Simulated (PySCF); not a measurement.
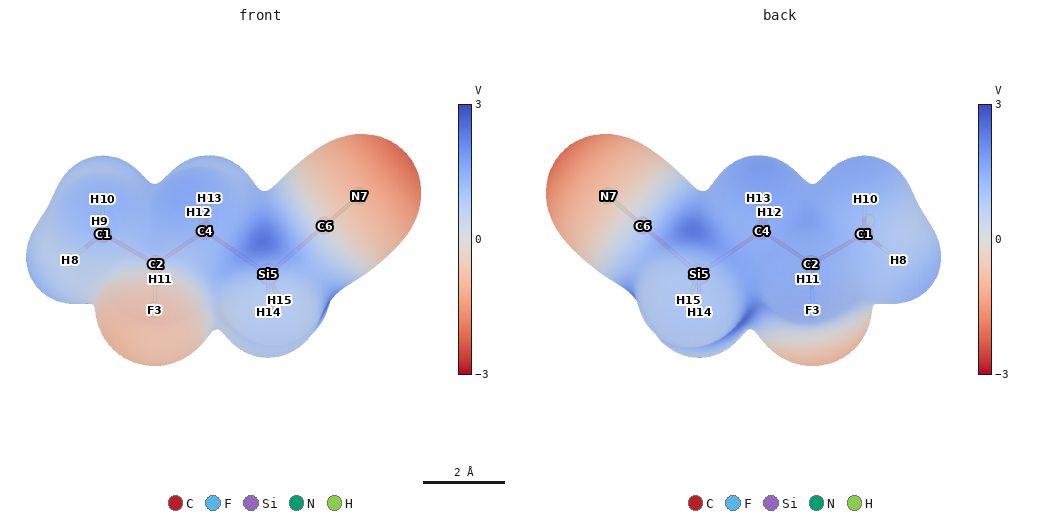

Figure. C₄H₈FNSi (SMILES C[C@H](F)C[SiH2]C#N). The molecular electrostatic potential painted on the density surface at 0.004 e/bohr³, seen from the front and from behind; the colour scale runs from red (negative) to blue (positive).

Geometry: GFN2-xTB.

Method: PySCF, CAM-B3LYP/def2-SVPD, SCF density, gas phase.

```xyz
15

C    -2.3080    0.4860    0.1476
C    -1.0795   -0.3664   -0.1254
F    -1.0516   -1.4084    0.7948
C     0.2269    0.4057   -0.0227
Si    1.7355   -0.7619   -0.0532
C     3.2206    0.3734   -0.1019
N     4.1347    1.0632   -0.1305
H    -3.2068   -0.1240    0.0962
H    -2.2423    0.9267    1.1401
H    -2.3749    1.2795   -0.5913
H    -1.1605   -0.8559   -1.1051
H     0.2231    0.9820    0.9052
H     0.2666    1.1231   -0.8431
H     1.8443   -1.5692    1.1587
H     1.7673   -1.5460   -1.2914
```

Describe the electrostatic potential map.

Answer. The most negative region (about −2.0 V) lies over N7, the most positive (about +2.5 V) over Si5. N7 is a likely acceptor of a hydrogen bond.

How polar is the molecule by this calculation?

Answer. Its dipole moment is 3.96 D.

The TDDFT CAM-B3LYP/def2-SVPD run behind this (15 atoms in its input) needed 2 min of wall time on one thread of AMD EPYC, with a peak memory of 0.95 GiB. The host was shared with other jobs.
